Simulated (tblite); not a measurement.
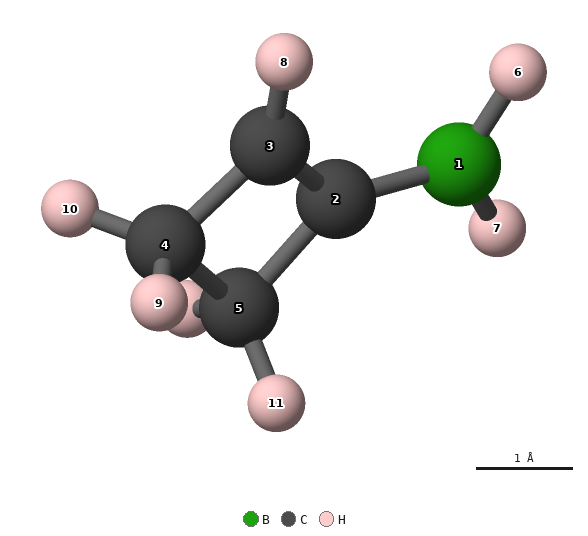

Figure 1. The structure (ball-and-stick view, seen at a tilt; atoms are numbered from 1 in the order of the input). Bond lengths as drawn: B–C 1.52 Å, B–H 1.19 Å, C–C 1.35 to 1.55 Å and C–H 1.08 to 1.09 Å.

**C₄H₇B: property calculation**

The run: property calculation of C₄H₇B, SMILES BC1=CCC1. Method and program: GFN1-xTB, U-SCC (tblite 0.8.0).

The geometry was optimised with GFN1-xTB.

**Input file (run.py)**
```python
import json
import numpy as np
from tblite.interface import Calculator
from tblite.interface import symbols_to_numbers

symbols = list(map(str, np.loadtxt("start.xyz", skiprows=2, usecols=0, dtype=str, ndmin=1)))
numbers = np.array(symbols_to_numbers(symbols))
positions = np.loadtxt("start.xyz", skiprows=2, usecols=(1, 2, 3), ndmin=2) / 0.5291772

def run(charge, uhf):
    tb = Calculator("GFN1-xTB", numbers, positions, charge=charge, uhf=uhf)
    tb.add("spin-polarization", 1.0)
    return tb.singlepoint()

states = [[0, 0], [0, 2], [0, 4], [0, 6]]  # charge, unpaired electrons
runs = [run(q, n) for q, n in states]
e = np.array([x.get('energy') for x in runs])
for (q, n), x in zip(states, e):
    print(f"charge {q:+d}, {n} unpaired: E = {x:.8f} Eh, relative {(x - e[0]) * 627.5095:.4f} kcal/mol")
out = {k: np.asarray(runs[0].get(k)).tolist() for k in ("energy", "gradient", "charges", "dipole", "orbital-energies", "orbital-occupations")}
out.update(symbols=symbols, positions=(positions * 0.529177210903).tolist(), state_energies=e.tolist(), state_charges=[x.get("charges").tolist() for x in runs])
json.dump(out, open("results.json", "w"))
```

**File start.xyz**
```
12

B     -1.582503     1.222480    -0.614892
C     -0.435953     0.372946    -0.094874
C      0.222654     0.301833     1.086534
C      1.152126    -0.793099     0.651590
C      0.414483    -0.733157    -0.711446
H     -2.077626     2.038213     0.089946
H     -1.992161     1.082469    -1.718579
H      0.138394     0.826855     2.028727
H      2.208884    -0.518533     0.618524
H      1.045969    -1.735019     1.194475
H      1.035664    -0.423772    -1.553689
H     -0.129830    -1.641218    -0.976215
```

Machine: 1 thread of AMD EPYC (Zen 3), 176 GiB of memory available, shared host.

Command:
```bash
python run.py
```

**Log**
```
------------------------------------------------------------
  cycle        total energy    energy error   density error
------------------------------------------------------------
      1     -13.54095895076  -1.3745562E+01   4.3212804E-01
      2     -13.54425960121  -3.3006505E-03   2.5909421E-01
      3     -13.54009318196   4.1664193E-03   3.7587819E-02
      4     -13.54530561991  -5.2124380E-03   5.0161636E-03
      5     -13.54533836087  -3.2740953E-05   5.3383842E-04
      6     -13.54533959247  -1.2316005E-06   2.2448678E-04
      7     -13.54533970937  -1.1689976E-07   1.5649504E-05
------------------------------------------------------------

 total:                                   0.008 sec
------------------------------------------------------------
  cycle        total energy    energy error   density error
------------------------------------------------------------
      1     -13.40796859532  -1.3612571E+01   4.6192172E-01
      2     -13.34465928179   6.3309314E-02   3.1230823E-01
      3     -13.28830287589   5.6356406E-02   2.0016526E-01
      4     -13.37549833937  -8.7195463E-02   1.0766055E-01
      5     -13.40498884510  -2.9490506E-02   7.8426850E-02
      6     -13.40717712570  -2.1882806E-03   7.3566045E-02
      7     -13.42590596081  -1.8728835E-02   9.1252437E-03
      8     -13.42220032369   3.7056371E-03   3.2538043E-02
      9     -13.41502513938   7.1751843E-03   5.3334031E-02
     10     -13.41704023271  -2.0150933E-03   4.8095602E-02
     11     -13.42537514704  -8.3349143E-03   1.3943840E-02
     12     -13.42613689092  -7.6174388E-04   2.3055363E-03
     13     -13.42608315523   5.3735690E-05   4.3310466E-03
     14     -13.42615633910  -7.3183871E-05   2.3081266E-04
     15     -13.42615431693   2.0221616E-06   7.5534131E-04
     16     -13.42615642508  -2.1081479E-06   5.7346486E-05
     17     -13.42615616187   2.6321625E-07   2.6747364E-04
     18     -13.42615638217  -2.2030842E-07   1.2051420E-04
     19     -13.42615643698  -5.4809499E-08   2.3201602E-05
     20     -13.42615643800  -1.0112835E-09   1.6714004E-05
------------------------------------------------------------

 total:                                   0.015 sec
------------------------------------------------------------
  cycle        total energy    energy error   density error
------------------------------------------------------------
      1     -13.14983374952  -1.3354436E+01   5.2678368E-01
      2     -13.10839538744   4.1438362E-02   3.5981926E-01
      3     -13.08309691457   2.5298473E-02   1.9815845E-01
      4     -13.15445172353  -7.1354809E-02   1.1515283E-01
      5     -13.17008392227  -1.5632199E-02   9.0538068E-02
      6     -13.19284832728  -2.2764405E-02   3.0262075E-02
      7     -13.19437402292  -1.5256956E-03   2.2591764E-02
      8     -13.19450310372  -1.2908081E-04   1.3960587E-02
      9     -13.19286554918   1.6375545E-03   2.2193876E-02
     10     -13.19335299497  -4.8744579E-04   1.8114614E-02
     11     -13.19363256880  -2.7957383E-04   1.6761295E-02
     12     -13.19468675182  -1.0541830E-03   3.9598881E-03
     13     -13.19474345515  -5.6703330E-05   1.4735637E-03
     14     -13.19475166953  -8.2143743E-06   4.1459598E-04
     15     -13.19475230633  -6.3680417E-07   9.5443002E-05
     16     -13.19475233217  -2.5837174E-08   5.3636675E-05
     17     -13.19475234211  -9.9459303E-09   1.2686272E-05
------------------------------------------------------------

 total:                                   0.014 sec
------------------------------------------------------------
  cycle        total energy    energy error   density error
------------------------------------------------------------
      1     -12.86036119798  -1.3064964E+01   5.3420978E-01
      2     -12.78717722025   7.3183978E-02   3.4790264E-01
      3     -11.64602679622   1.1411504E+00   3.3867291E-01
      4     -12.72381608911  -1.0777893E+00   1.9329690E-01
      5     -12.86585797888  -1.4204189E-01   1.0235402E-01
      6     -12.84707281579   1.8785163E-02   9.7089671E-02
      7     -12.82070634422   2.6366472E-02   1.1687383E-01
      8     -12.77042287992   5.0283464E-02   1.4069489E-01
      9     -12.77012424997   2.9862996E-04   1.4072500E-01
     10     -12.78766242241  -1.7538172E-02   1.2943706E-01
     11     -12.83735562986  -4.9693207E-02   9.6317822E-02
     12     -12.85368739564  -1.6331766E-02   7.3325493E-02
     13     -12.88561654106  -3.1929145E-02   3.1997175E-02
     14     -12.88642157169  -8.0503064E-04   2.8640358E-02
     15     -12.88730997035  -8.8839866E-04   2.4186009E-02
     16     -12.88847277963  -1.1628093E-03   1.7563126E-02
     17     -12.88944599804  -9.7321840E-04   6.3742876E-03
     18     -12.88925277848   1.9321955E-04   8.5143567E-03
     19     -12.88928844998  -3.5671496E-05   7.9579008E-03
     20     -12.88929949215  -1.1042172E-05   7.5088865E-03
     21     -12.88936553144  -6.6039290E-05   6.7293861E-03
     22     -12.88928505346   8.0477985E-05   7.6888948E-03
     23     -12.88956200595  -2.7695249E-04   1.7242827E-03
     24     -12.88954958447   1.2421480E-05   2.3195334E-03
     25     -12.88956786219  -1.8277717E-05   1.3130950E-03
     26     -12.88957438626  -6.5240750E-06   3.2016048E-04
     27     -12.88957432240   6.3864604E-08   2.3193643E-04
     28     -12.88957464286  -3.2046021E-07   3.3917980E-05
     29     -12.88957464704  -4.1828319E-09   1.6984537E-05
------------------------------------------------------------

 total:                                   0.021 sec
charge +0, 0 unpaired: E = -13.54533971 Eh, relative 0.0000 kcal/mol
charge +0, 2 unpaired: E = -13.42615644 Eh, relative 74.7886 kcal/mol
charge +0, 4 unpaired: E = -13.19475234 Eh, relative 219.9969 kcal/mol
charge +0, 6 unpaired: E = -12.88957465 Eh, relative 411.4988 kcal/mol
```

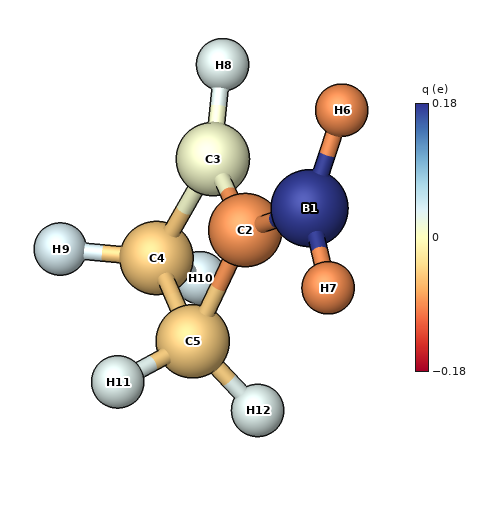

Figure 2. Mulliken charges, as the colour of each atom (ball-and-stick view, seen at a tilt; atoms are numbered from 1 in the order of the input). By element: B +0.18, C −0.09 to +0.01 and H −0.09 to +0.04 e.

**Summary**

```json
{"quantity": "outcome", "value": "converged"}
{"quantity": "total energy", "value": "−13.545340 hartree"}
{"quantity": "basis functions", "value": "34"}
{"quantity": "largest force", "value": "0.006 eV/Å"}
{"quantity": "HOMO", "value": "−11.89 eV"}
{"quantity": "LUMO", "value": "−8.43 eV"}
{"quantity": "dipole moment", "value": "1.88 D"}
{"quantity": "peak memory", "value": "0.067 GiB"}
```

Run time: the tblite run behind this (12 atoms in its input) took 0.24 s of wall time on one thread of AMD EPYC 7R43 (Zen 3). The machine was shared with other jobs.
